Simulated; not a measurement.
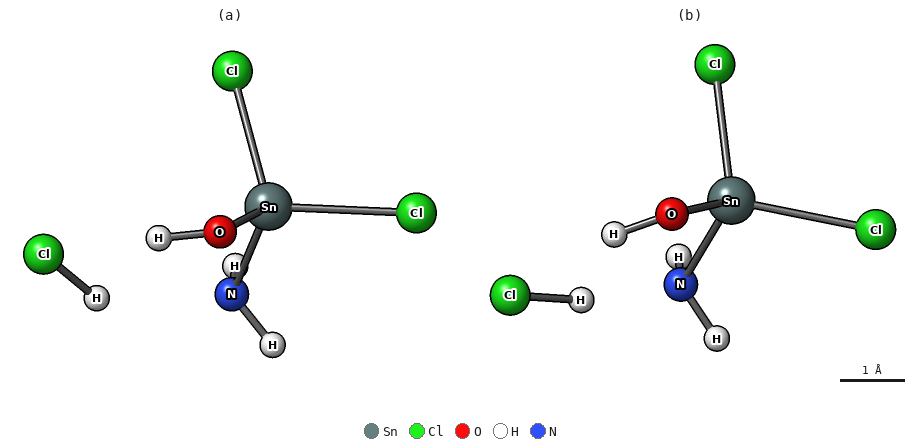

The structure of SnNH$_{4}$OCl$_{3}$ before (left) and after (right) a relaxation, at one scale.

The picture is a ball-and-stick view, seen from a free direction.

The run was meant to prepare an end point of a later path (reaction) calculation, from a guessed geometry; whether the relaxed structure still is that end point isn't judged here.

Theory: RKS B3LYP/def2-SVP. Set-up: no spin polarisation; force threshold 0.03 eV/Å; at most 50 steps.

Question: What changed between the two?

Answer: Over 11 accepted moves (13 points after the start) the energy falls by 0.151 eV. The largest force component goes from 0.72 to 0.011 eV/Å. The line search rejected the trial steps at points 6, 9 of the run, counted from 0. The atom that moves furthest after the best rigid fit is a Cl atom (0.65 Å). By element the largest moves are Cl 0.65 Å, H 0.39 Å, O 0.31 Å, N 0.25 Å, Sn 0.11 Å. Among the contacts that change: Cl–H 1.340 → 1.357 Å, N–Sn 2.087 → 2.079 Å, Cl–Sn 2.352 → 2.345 Å, H–O 0.974 → 0.979 Å. Bond angles that change, for instance: Cl–Sn–O 103.9° → 107.5°, O–Sn–N 112.8° → 109.6°. Among other motions, groups turn about O–Sn by about 25°. The run took 44 s on 4 threads of Arm Neoverse V2 (shared host), peak memory 0.38 GiB.

Limits of the set-up: the start holds two separate molecules, 2.2 Å apart at their closest, whose relative position is a soft coordinate and is computed without a dispersion correction.
